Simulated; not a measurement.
## Single-point calculation of Zn$_{2}$O

System: Zn$_{2}$O (6 atoms in the cell).
Method: DFT, PBE, plane waves, PAW, no spin polarisation.

The structure was made by swapping elements on the sites of another compound; it need not be a known phase.

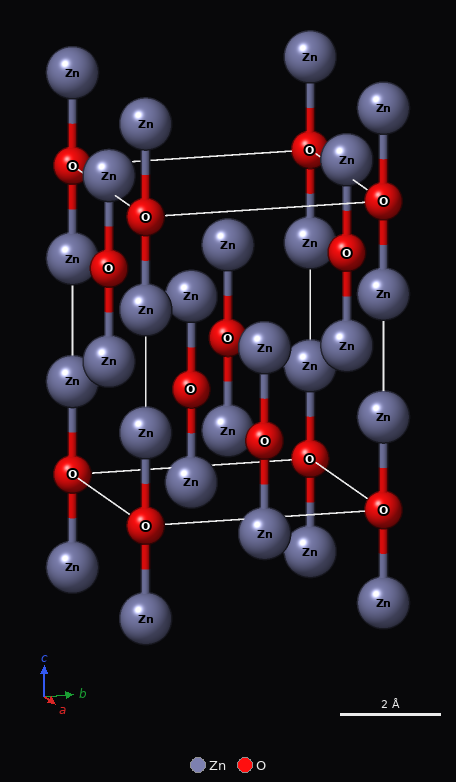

Fig. 1: The structure as given in the input (ball-and-stick view of the cell 2 times as large as that of the calculation, set on its symmetry axes, seen slightly off an axis). Near neighbours in the crystal (not all of them lie inside the picture): Zn has 1 O at 1.91 Å; O has 2 Zn at 1.91 Å.

### Key numbers

- outcome: converged
- space group (tolerance 0.01 Å): I4₁/amd (141)
- electrons treated: 60
- free energy: −14409.6961 eV
- Fermi energy: 9.926 eV
- gap on the k-point mesh: none (metallic)
- pressure: 0.01 GPa
- largest force (length of the vector): 0.005 eV/Å
- hardware: 1 thread of Intel Xeon @ 2.90GHz (Ice Lake), 192 GiB of memory available, shared host
- wall time: 16 s
- peak memory: 0.62 GiB

### Notes

Settings chosen away from the usual ones: basis.xc_grid set to 4.

### Input file
```yaml
crystal:
  lattice:
    - [-2.4914006033, 2.4914006033, 3.1667209444]
    - [2.4914006033, -2.4914006033, 3.1667209444]
    - [2.4914006033, 2.4914006033, -3.1667209444]
  atoms:
    - { symbol: Zn, position: [0.3009247711, 0.3009247711, 0.0] }
    - { symbol: Zn, position: [0.0509247711, 0.5509247711, 0.5] }
    - { symbol: Zn, position: [0.4490752289, 0.9490752289, 0.5] }
    - { symbol: Zn, position: [0.6990752289, 0.6990752289, 0.0] }
    - { symbol: O, position: [0.0, 0.0, 0.0] }
    - { symbol: O, position: [0.75, 0.25, 0.5] }
basis:
  ecutwfc: 420
  xc_grid: 4
kpoints:
  mp_grid: { grid: [10, 10, 10] }
hamiltonian:
  xc: pbe
scf:
  occupations: { method: gaussian, width: 0.1 }
output:
  forces: true
  eigenvalues: true
  stress: true
```

Run as:
```bash
dft run input.yaml --threads 1 --pin off --max-ram 2560MiB --backend cpu --events-out ev --progress --plain --runs-dir out
```

### What the program printed
```
Engine: dft, x86_64-unknown-linux-gnu
Pseudopotentials: kind: paw
Pseudopotential: Zn, paw, valence charge 12, recommended cutoff 420 eV (normal), Zn.paw
Pseudopotential: O, paw, valence charge 6, recommended cutoff 420 eV (normal), O.paw
Functional definition: PBE
  parameter kappa = 0.804
  parameter beta = 0.06672455060314922
  exchange = pbe_x(kappa = kappa, mu = beta*pi^2/3)
  correlation = pbe_c(beta = beta)
Crystal: 6 atoms, lattice volume = 78.624 Å³
Basis set: ecut = 420 eV, 1527 PW (Γ), exchange–correlation on 128×128×128 points (64 copies of the dense FFT grid, shifted against one another)
Bands: 36, of which v1, the nominal top of the filled ones, is band 30 counted from 1 (29 counted from 0)
Symmetry: 16 space group operations
Space group: I41/amd (ITA 141), of the structure as read, at distance tolerance 4.3e-5 Å
k-points: 102 of 1000
Non-local potential: Zn, projectors of the file, l = 0: 2, l = 1: 2, l = 2: 3, l = 3: 1
Non-local potential: O, projectors of the file, l = 0: 2, l = 1: 2, l = 2: 1
PAW form: soft (Blöchl's): semilocal exchange-correlation on the pseudo side does not see the compensation charge
PAW one-centre angular grid: Zn, 590 points (default); XC on 64 Gauss nodes
PAW one-centre angular grid: O, 110 points (default); XC on 64 Gauss nodes
Initial density: superposition of atomic densities (neutral atoms: chi_scale 0, normalization atom), corrected by the library's trained network
Initial wavefunctions: pseudopotential atomic-orbital guess
Functional: x = pbe(κ = 0.804, μ = 0.2195149727645171), c = pbe(β = 0.06672455060314922)
SCF iter   1: F=—  HF=-14409.695923 eV  |F-HF|=—  |Δ(HF+E_count)|=         —  Δρ=2.68e-3  dr2=7.80e-3  ethr=1.77e-3  ⟨swp⟩=6.0  Hψ=14266  notcnv=0
preconditioner: auto → Resta (q_TF=auto, 2.608 Å⁻¹)  ε∞=9.5  [insulator: Δε(μ)=0.308 eV  Ē_g=11.127 eV  σ=0.100 eV  W_gap=0.57  n_scr=18 (ndim 8)  ℏωp=32.4 eV  f_vac=0.000  D(μ)=0.42/eV (n_scr^D=0)  ε∞_Penn≈9.5]
SCF iter   2: F=—  HF=-14409.696656 eV  |F-HF|=—  |Δ(HF+E_count)|=   7.32e-4  Δρ=1.74e-3  dr2=3.61e-3  ethr=1.30e-5  ⟨swp⟩=2.1  Hψ=6727  notcnv=0
SCF iter   3: F=—  HF=-14409.696265 eV  |F-HF|=—  |Δ(HF+E_count)|=   3.91e-4  Δρ=7.94e-4  dr2=2.81e-4  ethr=6.01e-6  ⟨swp⟩=2.0  Hψ=6357  notcnv=0
automatic band count: iteration 3 solves 35 bands in place of 36: the levels show a gap, and the empty bands left out lie too high to hold charge; the band table lists the bands solved (type scf.n_extra_bands for more)
SCF iter   4: F=—  HF=-14409.696087 eV  |F-HF|=—  |Δ(HF+E_count)|=   1.78e-4  Δρ=2.76e-4  dr2=3.82e-5  ethr=4.68e-7  ⟨swp⟩=2.0  Hψ=6369  notcnv=0
SCF iter   5: F=—  HF=-14409.696087 eV  |F-HF|=—  |Δ(HF+E_count)|=   1.02e-7  Δρ=8.34e-5  dr2=5.53e-6  ethr=6.37e-8  ⟨swp⟩=2.1  Hψ=6003  notcnv=0
SCF iter   6: F=—  HF=-14409.696088 eV  |F-HF|=—  |Δ(HF+E_count)|=   1.43e-6  Δρ=2.87e-5  dr2=9.28e-7  ethr=9.21e-9  ⟨swp⟩=2.0  Hψ=6574  notcnv=0
SCF iter   7: F=—  HF=-14409.696088 eV  |F-HF|=—  |Δ(HF+E_count)|=   1.14e-7  Δρ=9.92e-6  dr2=1.00e-7  ethr=1.55e-9  ⟨swp⟩=2.3  Hψ=4800  notcnv=0
SCF iter   8: F=-14409.696088 eV  HF=-14409.696088 eV  |F-HF|=5.18e-9  |Δ(HF+E_count)|=   1.22e-8  Δρ=2.82e-6  dr2=6.18e-9  ethr=1.67e-10  ⟨swp⟩=5.9  Hψ=13798  notcnv=0
SCF 1 converged in 8 iterations: F = -14409.696088 eV  dr2 = 6.18e-9
  greatest PAW one-centre occupation: 0.987 electrons in one spin orbital (limit 2), on the Zn atom at site 2 (counted from 0), in its partial waves of l = 2
```

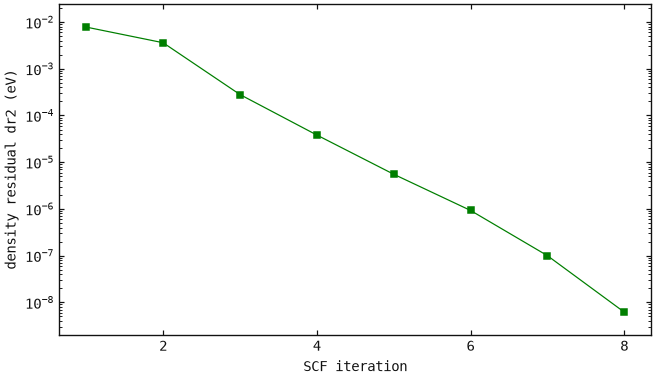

Fig. 2: Convergence of the self-consistent field: density residual dr2 against the SCF iteration. The residual falls at every step.

```
SCF converged after 8 iterations
Free energy (F): -14409.696088 eV
Harris-Foulkes:  -14409.696088 eV  (|F-HF|=5.18e-9)
Internal energy: -14409.694000 eV  (E = F + TS)
E sigma→0 (E₀):  -14409.695044 eV
Entropy (-TS):   -0.002089 eV (-0.348 meV/atom)
Fermi energy:    9.925923 eV
--- Per-component energies (eV) ---
  E_band       = 150.894962
  E_kinetic    = 870.381369
  E_local      = -6972.443518  (includes V_loc(G=0)·N_el)
  E_nonlocal   = 2551.632601
  E_hartree    = 2875.497392
  E_xc         = -694.543548
  E_vxc        = -393.825946  (∫ρ·V_xc dr)
  E_paw        = -7625.625791  (= ΣΔE_a)
  E_vpaw       = -1655.848408  (= ΣTr[D̂ρ^β])
  E_aug_tail   = 0.003419  (compensation charges beyond the density's cutoff)
  E_ewald      = -5414.595925
  E_smearing   = -0.002089  (= −TS)
  E_closure    = -0.000000  (closes the sum)
  Σ components = -14409.696088   (vs F -14409.696088, Δ=0.00e0)
--- Forces (eV/Å), atoms counted from 1 ---
  atom   1  Zn     0.00000000     0.00000000     0.00470368
  atom   2  Zn     0.00000000    -0.00000000     0.00470368
  atom   3  Zn    -0.00000000     0.00000000    -0.00470368
  atom   4  Zn     0.00000000     0.00000000    -0.00470368
  atom   5  O     -0.00000000     0.00000000     0.00000000
  atom   6  O     -0.00000000     0.00000000     0.00000000
  max |Σ_I F_I| component: 8.33e-17 eV/Å
--- Stress (GPa, compression-positive) ---
        0.033804       0.000000       0.000000
        0.000000       0.033804       0.000000
        0.000000       0.000000      -0.046346
  P = ⅓ Tr σ = 0.0071 GPa (0.071 kbar)
--- Band table (eV; the first three rows and the last of 102) ---
  k-point 0: bands = ["-9.2850", "-8.3844", "1.5506", "1.5584", "1.8931", "1.9407", "1.9407", "1.9721", "2.0074", "2.0074", "2.0411", "2.0610", "2.4026", "2.5109", "2.5214", "2.5214", "2.6365", "2.6967", "2.7595", "2.8275", "2.8439", "2.8439", "3.5884", "5.1721", "5.2198", "5.7134", "5.7134", "6.6730", "6.6730", "10.9382", "10.9382", "11.2904", "12.7951", "14.0826", "14.0826"]
  k-point 1: bands = ["-9.2591", "-8.4031", "1.5676", "1.5976", "1.8801", "1.8929", "1.9396", "1.9442", "1.9614", "2.0113", "2.0444", "2.1283", "2.3972", "2.4993", "2.5357", "2.5486", "2.6300", "2.6876", "2.7605", "2.7808", "2.8313", "2.8388", "3.5295", "5.0649", "5.0858", "5.6873", "5.8831", "6.8344", "6.8679", "9.6531", "11.0702", "12.5758", "12.7754", "13.6680", "14.2908"]
  k-point 2: bands = ["-9.1852", "-8.4581", "1.5923", "1.7150", "1.7908", "1.8212", "1.8613", "1.9639", "1.9660", "2.0141", "2.0489", "2.2153", "2.3825", "2.4959", "2.5699", "2.5909", "2.6128", "2.6558", "2.6616", "2.7705", "2.7986", "2.8235", "3.4116", "4.8425", "4.8824", "5.5342", "6.2431", "7.1409", "7.3533", "8.4928", "11.3906", "12.7170", "12.8832", "13.7492", "14.8988"]
  k-point 101: bands = ["-8.8067", "-8.8067", "1.8068", "1.8068", "1.8461", "1.8461", "2.1138", "2.1138", "2.1945", "2.1945", "2.2537", "2.2537", "2.3065", "2.3065", "2.4418", "2.4418", "2.6389", "2.6389", "2.6465", "2.6465", "2.8791", "2.8791", "3.6996", "3.6996", "4.1439", "4.1439", "7.2638", "7.2638", "7.9004", "7.9004", "11.1601", "11.1601", "13.1513", "13.1513", "18.1029"]
```
